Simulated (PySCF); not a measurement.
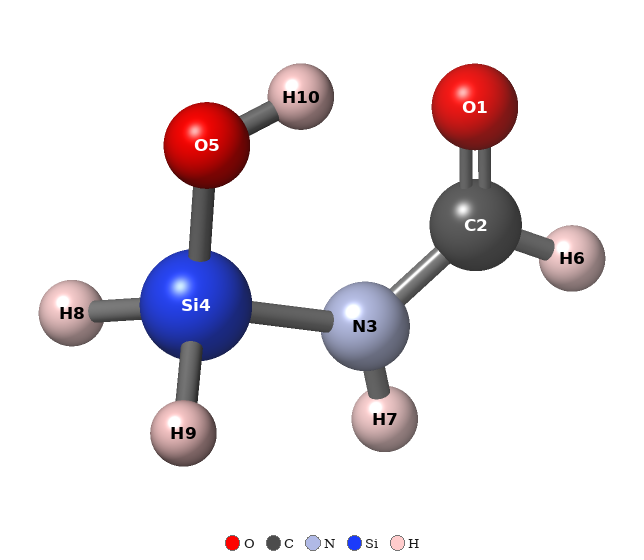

The computed structure is the end point of a PBE0-D3(BJ)/def2-SVP optimisation. No frequency run is at hand to confirm it as a minimum. Properties computed with B3LYP/pcJ-1 indirect spin-spin coupling, non-relativistic, gas phase (PySCF 2.14.0). Isotopes: 13C, 1H, 15N, 17O, 29Si.

Give the spin–spin coupling constants of these pairs, with the number of bonds between them: C2/N3, N3/Si4, N3/H7, Si4/H9, Si4/O5, Si4/H8, O1/N3, N3/H9, N3/H8, Si4/H10, N3/H10, Si4/H6.

```csv
pair,bonds apart,J (Hz)
"C2, N3",1,−11.2
"N3, Si4",1,7.3
"N3, H7",1,−83.5
"Si4, H9",1,−261.0
"Si4, O5",1,−35.7
"Si4, H8",1,−261.3
"O1, N3",2,−1.9
"N3, H9",2,−6.3
"N3, H8",2,−6.4
"Si4, H10",2,4.1
"N3, H10",3,−2.0
"Si4, H6",3,−9.2
```

Time and hardware: the B3LYP/pcJ-1 indirect spin-spin coupling run behind this (10 atoms in its input) took 32 s of wall time on one thread of Arm Neoverse N1, with a peak memory of 0.83 GiB. The host was shared, so the time is rough.
